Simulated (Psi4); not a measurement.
**CH₄BS: property calculation**

- system: CH₄BS, multiplicity 2, SMILES [BH]SC
- method: B3LYP/aug-cc-pVDZ, UKS (Psi4 1.11)

The geometry comes from this level: GFN2-xTB.

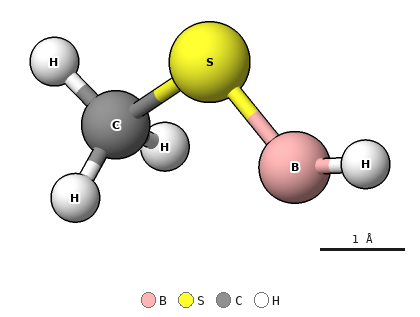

*The structure (ball-and-stick view, seen at a tilt).*

Bond lengths as drawn: B–H 1.16 Å, B–S 1.70 Å, C–H 1.08 Å and C–S 1.87 Å.

**Input (calc.dat)**
```
memory 1.6 GB

molecule molecule1 {
  0 2
  B     -1.704520    -0.370370    -0.327470
  S     -0.280580    -0.951870     0.395930
  C      1.000390     0.374800     0.113830
  H     -2.739450    -0.884260    -0.381960
  H      1.216570     0.433990    -0.947150
  H      0.621480     1.320500     0.483530
  H      1.886100     0.077210     0.663290
  symmetry c1
}

set reference uks
set puream true
set scf_type pk
set dft_radial_points 250
set dft_spherical_points 1202
set maxiter 100

energy_value, wavefunction = energy('b3lyp/aug-cc-pVDZ', return_wfn=True)
oeprop(wavefunction, 'DIPOLE', 'QUADRUPOLE', 'MULLIKEN_CHARGES', 'LOWDIN_CHARGES')
```

Launched with:
```bash
psi4 -i calc.dat -o calc.out -n 1
```

**What the program printed**
```
Psi4 1.11 release

   => Loading Basis Set <=

    Name: AUG-CC-PVDZ
    Role: ORBITAL
    Keyword: BASIS

         ---------------------------------------------------------
                                   SCF
                              UKS Reference
                        1 Threads,   1525 MiB Core
         ---------------------------------------------------------

  ==> Geometry <==

    Molecular point group: c1
    Full point group: C1

    Geometry (in Angstrom), charge = 0, multiplicity = 2:

       Center              X                  Y                   Z               Mass
    ------------   -----------------  -----------------  -----------------  -----------------
         B           -1.454756382647     0.122038067375    -0.500919656370    11.009305360000
         S           -0.030816382647    -0.459461932625     0.222480343630    31.972071174400
         C            1.250153617353     0.867208067375    -0.059619656370    12.000000000000
         H           -2.489686382647    -0.391851932625    -0.555409656370     1.007825032230
         H            1.466333617353     0.926398067375    -1.120599656370     1.007825032230
         H            0.871243617353     1.812908067375     0.310080343630     1.007825032230
         H            2.135863617353     0.569618067375     0.489840343630     1.007825032230

  Running in c1 symmetry.

  Rotational constants: A =      0.85690  B =      0.26058  C =      0.20772 [cm^-1]
  Rotational constants: A =  25689.26288  B =   7811.93947  C =   6227.29900 [MHz]
  Nuclear repulsion =   87.016693227217090

  Charge       = 0
  Multiplicity = 2
  Electrons    = 31
  Nalpha       = 16
  Nbeta        = 15

  ==> Algorithm <==

  SCF Algorithm Type is PK.
  DIIS enabled.
  MOM disabled.
  Fractional occupation disabled.
  Guess Type is SAD.
  Energy threshold   = 1.00e-06
  Density threshold  = 1.00e-06
  Integral threshold = 1.00e-12

  ==> Primary Basis <==

  Basis Set: AUG-CC-PVDZ
    Blend: AUG-CC-PVDZ
    Number of shells: 49
    Number of basis functions: 109
    Number of Cartesian functions: 115
    Spherical Harmonics?: true
    Max angular momentum: 2

  ==> DFT Potential <==

   => LibXC <=

    Version 7.1.2

   => Composite Functional: B3LYP <=

    B3LYP Hyb-GGA Exchange-Correlation Functional

    Deriv               =              1
    GGA                 =           TRUE
    Meta                =          FALSE

    Exchange Hybrid     =           TRUE
    MP2 Hybrid          =          FALSE

   => Exchange Functionals <=

    0.0800   Slater exchange
    0.7200         Becke 88

   => Exact (HF) Exchange <=

    0.2000               HF

   => Correlation Functionals <=

    0.1900   Vosko, Wilk & Nusair (VWN5_RPA)
    0.8100   Lee, Yang & Parr

   => LibXC Density Thresholds  <==

    XC_HYB_GGA_XC_B3LYP:  1.00E-15

   => Molecular Quadrature <=

    Radial Scheme          =       TREUTLER
    Pruning Scheme         =           NONE
    Nuclear Scheme         =       TREUTLER

    Blocking Scheme        =         OCTREE
    BS radius alpha        =              1
    Pruning alpha          =              1
    Radial Points          =            250
    Spherical Points       =           1202
    Total Points           =        2006902
    Total Blocks           =          12951
    Max Points             =            256
    Max Functions          =            109
    Weights Tolerance      =       1.00E-15

  ==> Integral Setup <==

  Using in-core PK algorithm.
   Calculation information:
      Number of atoms:                   7
      Number of AO shells:              49
      Number of primitives:            131
      Number of atomic orbitals:       115
      Number of basis functions:       109

      Integral cutoff                 1.00e-12
      Number of threads:                 1

  Performing in-core PK
  Using 35946020 doubles for integral storage.
  We computed 748902 shell quartets total.
  Whereas there are 750925 unique shell quartets.

  ==> DiskJK: Disk-Based J/K Matrices <==

    J tasked:                  Yes
    K tasked:                  Yes
    wK tasked:                  No
    Memory [MiB]:             1076
    Schwarz Cutoff:          1E-12

  Cached 1.1% of DFT collocation blocks in 0.064 [GiB].

  Minimum eigenvalue in the overlap matrix is 2.9432742260E-04.
  Reciprocal condition number of the overlap matrix is 3.0217733224E-05.
    Using symmetric orthogonalization.

  ==> Pre-Iterations <==

  SCF Guess: Superposition of Atomic Densities via on-the-fly atomic UHF (no occupation information).

   -------------------------
    Irrep   Nso     Nmo
   -------------------------
     A        109     109
   -------------------------
    Total     109     109
   -------------------------

  ==> Iterations <==

                        Total Energy        Delta E     RMS |[F,P]|

   @UKS iter SAD:  -462.98610847820981   -4.62986e+02   0.00000e+00
   @UKS iter   1:  -463.25214796237071   -2.66039e-01   6.23434e-03 DIIS/ADIIS
   @UKS iter   2:  -463.15656968834321    9.55783e-02   7.02393e-03 DIIS/ADIIS
   @UKS iter   3:  -463.51696548273975   -3.60396e-01   8.82217e-04 DIIS/ADIIS
   @UKS iter   4:  -463.52264825635382   -5.68277e-03   2.84066e-04 DIIS/ADIIS
   @UKS iter   5:  -463.52334142269763   -6.93166e-04   6.70722e-05 DIIS
   @UKS iter   6:  -463.52338122290956   -3.98002e-05   2.04559e-05 DIIS
   @UKS iter   7:  -463.52338536753456   -4.14462e-06   1.43677e-05 DIIS
   @UKS iter   8:  -463.52338753371669   -2.16618e-06   3.45211e-06 DIIS
   @UKS iter   9:  -463.52338778708224   -2.53366e-07   9.05986e-07 DIIS
  Energy and wave function converged.

  ==> Post-Iterations <==

   Electrons on quadrature grid:
      Nalpha   =   16.0000000240 ; deviation = 2.402e-08
      Nbeta    =   15.0000000198 ; deviation = 1.975e-08
      Ntotal   =   31.0000000438 ; deviation = 4.378e-08

   @Spin Contamination Metric:   4.179295501E-03
   @S^2 Expected:                7.500000000E-01
   @S^2 Observed:                7.541792955E-01
   @S   Expected:                5.000000000E-01
   @S   Observed:                5.000000000E-01

    Orbital Energies [Eh]
    ---------------------

    Alpha Occupied:

       1A    -88.900232     2A    -10.224175     3A     -7.962658
       4A     -6.784042     5A     -5.925326     6A     -5.921647
       7A     -5.919895     8A     -0.798191     9A     -0.676560
      10A     -0.489468    11A     -0.445321    12A     -0.444747
      13A     -0.383327    14A     -0.351333    15A     -0.290280
      16A     -0.198522

    Alpha Virtual:

      17A     -0.052941    18A     -0.009128    19A      0.006807
      20A      0.015882    21A      0.025309    22A      0.026474
      23A      0.038562    24A      0.049499    25A      0.059606
      26A      0.074110    27A      0.086020    28A      0.091755
      29A      0.093208    30A      0.106566    31A      0.115727
      32A      0.118837    33A      0.135736    34A      0.148379
      35A      0.150390    36A      0.152914    37A      0.171795
      38A      0.176247    39A      0.213053    40A      0.242461
      41A      0.244782    42A      0.252885    43A      0.283950
      44A      0.292139    45A      0.311323    46A      0.329265
      47A      0.338492    48A      0.343406    49A      0.357614
      50A      0.367862    51A      0.384304    52A      0.395094
      53A      0.404984    54A      0.415848    55A      0.427011
      56A      0.437434    57A      0.444971    58A      0.472653
      59A      0.489308    60A      0.497035    61A      0.515791
      62A      0.532760    63A      0.538258    64A      0.560773
      65A      0.584793    66A      0.601440    67A      0.652454
      68A      0.665806    69A      0.692576    70A      0.762934
      71A      0.783725    72A      0.817618    73A      0.836246
      74A      0.881832    75A      0.895530    76A      0.919228
      77A      0.933801    78A      0.947909    79A      0.969381
      80A      0.984658    81A      0.994799    82A      1.019744
      83A      1.084602    84A      1.118706    85A      1.126912
      86A      1.152870    87A      1.198874    88A      1.297725
      89A      1.348195    90A      1.416879    91A      1.518033
      92A      1.538411    93A      1.607822    94A      1.618782
      95A      1.776308    96A      1.810563    97A      1.840559
      98A      1.884204    99A      1.898501   100A      1.931078
     101A      1.946829   102A      1.959462   103A      2.152831
     104A      2.239543   105A      2.242811   106A      2.409306
     107A      2.517220   108A      2.592922   109A      2.642167

    Beta Occupied:

       1A    -88.900235     2A    -10.222523     3A     -7.962669
       4A     -6.774160     5A     -5.925544     6A     -5.920940
       7A     -5.920338     8A     -0.794285     9A     -0.672329
      10A     -0.475206    11A     -0.444356    12A     -0.440665
      13A     -0.374169    14A     -0.339461    15A     -0.288986

    Beta Virtual:

      16A     -0.077287    17A     -0.038435    18A     -0.003580
      19A      0.008939    20A      0.018018    21A      0.025699
      22A      0.028049    23A      0.041233    24A      0.050222
      25A      0.067011    26A      0.075270    27A      0.087205
      28A      0.092900    29A      0.097873    30A      0.108782
      31A      0.117752    32A      0.118624    33A      0.136507
      34A      0.150410    35A      0.154153    36A      0.155223
      37A      0.176988    38A      0.181575    39A      0.220124
      40A      0.246901    41A      0.254703    42A      0.256769
      43A      0.289796    44A      0.296493    45A      0.317267
      46A      0.330401    47A      0.338856    48A      0.347481
      49A      0.369117    50A      0.374443    51A      0.387509
      52A      0.398990    53A      0.405743    54A      0.418327
      55A      0.430018    56A      0.437646    57A      0.449416
      58A      0.475587    59A      0.490619    60A      0.498255
      61A      0.519948    62A      0.535310    63A      0.540332
      64A      0.569686    65A      0.585279    66A      0.606819
      67A      0.653144    68A      0.675862    69A      0.701976
      70A      0.767212    71A      0.785423    72A      0.827243
      73A      0.843241    74A      0.883964    75A      0.902144
      76A      0.942479    77A      0.947683    78A      0.954280
      79A      0.975142    80A      0.999620    81A      1.006312
      82A      1.039227    83A      1.092730    84A      1.122768
      85A      1.135252    86A      1.159174    87A      1.199230
      88A      1.303860    89A      1.356692    90A      1.427628
      91A      1.524392    92A      1.540289    93A      1.607452
      94A      1.628118    95A      1.776715    96A      1.811791
      97A      1.843260    98A      1.888373    99A      1.900929
     100A      1.932582   101A      1.951263   102A      1.968904
     103A      2.153666   104A      2.241139   105A      2.244013
     106A      2.418085   107A      2.517860   108A      2.593864
     109A      2.643728

    Final Occupation by Irrep:
              A
    DOCC [    15 ]
    SOCC [     1 ]
    NA   [    16 ]
    NB   [    15 ]

  @UKS Final Energy:  -463.52338778708224

   => Energetics <=

    Nuclear Repulsion Energy =             87.0166932272170897
    One-Electron Energy =                -808.8084494935867497
    Two-Electron Energy =                 287.8318611138864753
    DFT Exchange-Correlation Energy =     -29.5634926345990046
    Empirical Dispersion Energy =           0.0000000000000000
    VV10 Nonlocal Energy =                  0.0000000000000000
    Total Energy =                       -463.5233877870822425

  UHF NO Occupations:
  HONO-2 :   14  A 1.9993031
  HONO-1 :   15  A 1.9989457
  HONO-0 :   16  A 1.0000000
  LUNO+0 :   17  A 0.0010543
  LUNO+1 :   18  A 0.0006969
  LUNO+2 :   19  A 0.0001891
  LUNO+3 :   20  A 0.0001111

Computation Completed

Properties will be evaluated at   0.000000,   0.000000,   0.000000 [a0]

Properties computed using the SCF density matrix

 Multipole Moments:

 ------------------------------------------------------------------------------------
     Multipole            Electronic (a.u.)      Nuclear  (a.u.)        Total (a.u.)
 ------------------------------------------------------------------------------------

 L = 1.  Multiply by 2.5417464519 to convert [e a0] to [Debye]
 Dipole X            :         -2.6894140            3.2462323            0.5568183
 Dipole Y            :         -2.3463241            2.6061593            0.2598351
 Dipole Z            :          0.3723706           -0.3377306            0.0346400
 Magnitude           :                                                    0.6154355

 ------------------------------------------------------------------------------------

	total time  =         90 seconds =       1.50 minutes

Properties will be evaluated at   0.000000,   0.000000,   0.000000 [a0]
OEProp: No title given, name of density matrix used for the following properties is 'SCF alpha density'

 Multipole Moments:

 ------------------------------------------------------------------------------------
     Multipole            Electronic (a.u.)      Nuclear  (a.u.)        Total (a.u.)
 ------------------------------------------------------------------------------------

 L = 1.  Multiply by 2.5417464519 to convert [e a0] to [Debye]
 Dipole X            :         -2.6894140            3.2462323            0.5568183
 Dipole Y            :         -2.3463241            2.6061593            0.2598351
 Dipole Z            :          0.3723706           -0.3377306            0.0346400
 Magnitude           :                                                    0.6154355

 L = 2.  Multiply by 1.3450342976 to convert [e a0^2] to [Debye ang]
 Quadrupole XX       :       -139.5681216          120.1439440          -19.4241776
 Quadrupole XY       :        -37.9632562           39.1882689            1.2250126
 Quadrupole XZ       :        -15.1792749           14.7938215           -0.3854534
 Quadrupole YY       :        -65.6091113           44.9501052          -20.6590061
 Quadrupole YZ       :          8.5857293           -7.9660676            0.6196617
 Quadrupole ZZ       :        -34.7614957           14.1707225          -20.5907732
 Traceless XX        :        -59.5885454           60.3890201            0.8004747
 Traceless YY        :         14.3704649          -14.8048187           -0.4343538
 Traceless ZZ        :         45.2180805          -45.5842014           -0.3661209

 ------------------------------------------------------------------------------------
  Mulliken Charges: (a.u.)
   Center  Symbol    Alpha    Beta     Spin     Total
       1     B     3.54300  2.62900  0.91400 -1.17200
       2     S     7.87864  7.85534  0.02330  0.26602
       3     C     2.65109  2.61299  0.03810  0.73592
       4     H     0.00166 -0.03339  0.03505  1.03174
       5     H     0.63289  0.64162 -0.00873 -0.27450
       6     H     0.64397  0.65339 -0.00942 -0.29735
       7     H     0.64876  0.64106  0.00770 -0.28981

   Total alpha = 16.00000, Total beta = 15.00000, Total charge =  0.00000

  Lowdin Charges: (a.u.)
   Center  Symbol    Alpha    Beta     Spin     Total
       1     B     2.94062  2.25452  0.68610 -0.19514
       2     S     7.71735  7.58888  0.12847  0.69378
       3     C     3.08160  3.01469  0.06691 -0.09630
       4     H     0.63640  0.54217  0.09423 -0.17857
       5     H     0.53957  0.53211  0.00745 -0.07168
       6     H     0.54116  0.53167  0.00949 -0.07283
       7     H     0.54330  0.53595  0.00735 -0.07926

  Total alpha = 16.00000, Total beta = 15.00000, Total charge =  0.00000

    Psi4 run time: 0:01:30.25
```

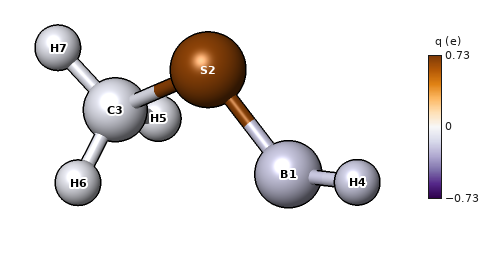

*Löwdin charges, as the colour of each atom (ball-and-stick view, seen at a tilt; atoms are numbered from 1 in the order of the input).*

By element: B −0.20, S +0.69, C −0.10 and H −0.18 to −0.07 e.

**Summary**

```csv
quantity,value
outcome,converged
total energy,−463.523388 hartree
basis functions,109
⟨S²⟩,0.754
dipole moment,1.56 D
hardware,"1 thread of Intel Xeon (Granite Rapids), 128 GiB of memory available, shared host"
wall time,91 s
peak memory,0.83 GiB
```
